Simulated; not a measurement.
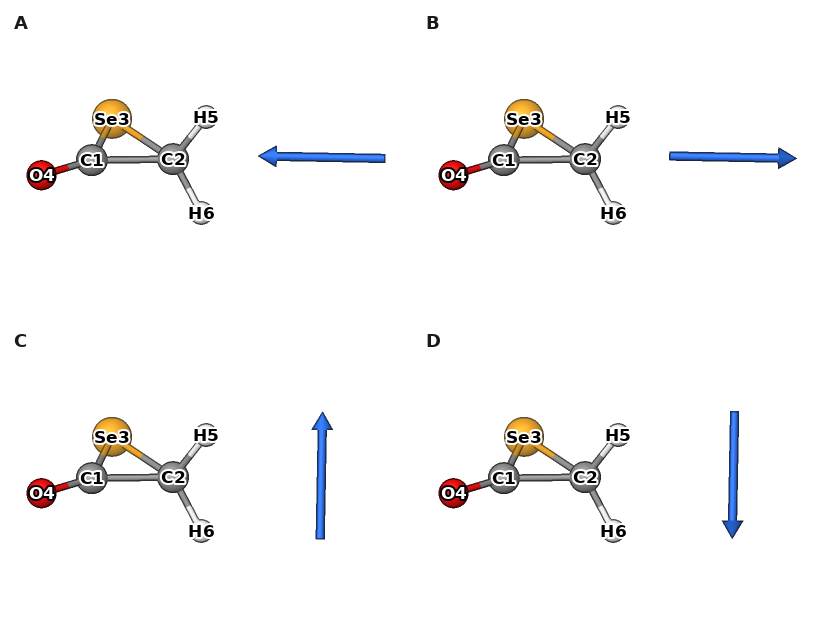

The same molecule four times, each with an arrow. The geometry was computed by an optimisation with PBE0-D4/def2-TZVP. No frequency run is at hand to confirm it as a minimum. Level of theory: RKS PBE0-D4/def2-TZVP.

### Which arrow points along the dipole moment, from the negative to the positive end?

B. The dipole moment is 2.41 D; it points from the side of O4 to the side of H5, H6 (the outermost atoms at the two ends).

Cost: the PBE0-D4/def2-TZVP run behind this (6 atoms in its input) took 32 s (wall time) on 2 threads of Arm Neoverse V1. The host was shared, and the program was a development build.
